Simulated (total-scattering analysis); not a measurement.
# Heating zinc-blende InP: energy and volume

512 atoms of zinc-blende InP were heated step by step at zero pressure. The method: classical molecular dynamics, Vashishta potential (Branicio, Rino, Gan and Tsuzuki, J. Phys.: Condens. Matter 21, 095002 (2009)). Each point is an average over 5.2 ps; the energy holds the mean potential energy and 3/2 kT of motion.

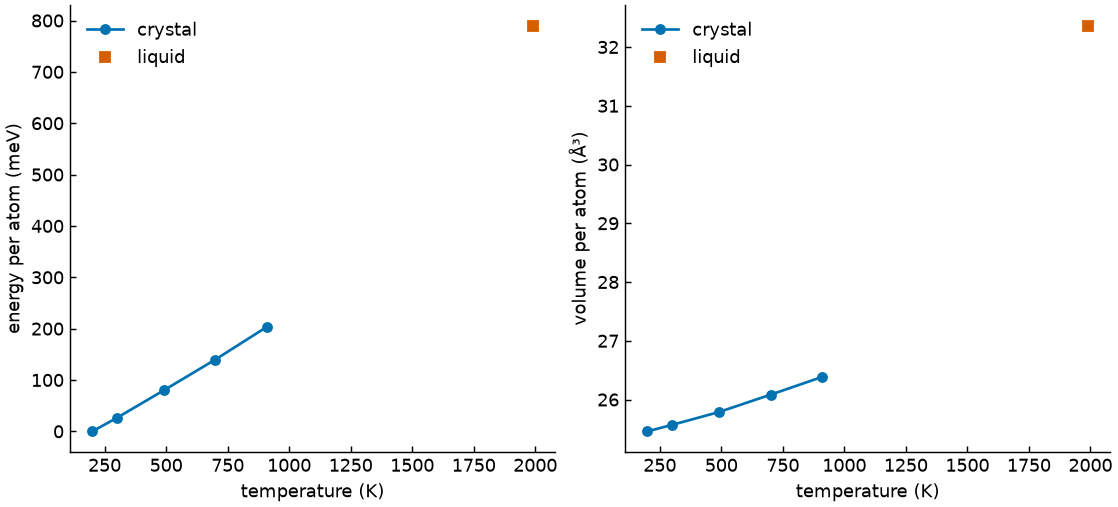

In the crystal the energy rises in a nearly straight line. Up to 490 K its slope is 3.20 k per atom (k is Boltzmann's constant). Classical mechanics gives 3 k for atoms on harmonic springs, half in motion and half in the springs: the rule of Dulong and Petit. The small difference comes from forces that aren't quite harmonic. Quantum effects, which this run leaves out, would lower it at low temperature. The volume per atom grows with it. A straight line up to 490 K means a linear expansion coefficient of 15 × 10⁻⁶ per K (a third of the relative slope of the volume). That is this potential's value, not a measured one. The crystal still holds at 910 K, and the run at 1990 K is liquid. A periodic crystal has no surface where melting could begin and overheats, so these runs only say that the potential's melting point lies below 1990 K.

Unless a measurement is named, the values are calculated.

The run (LAMMPS, dynamics of 29004 steps in all, InP, 512 atoms) took 18 s on 1 thread of Arm Neoverse V2, shared host.
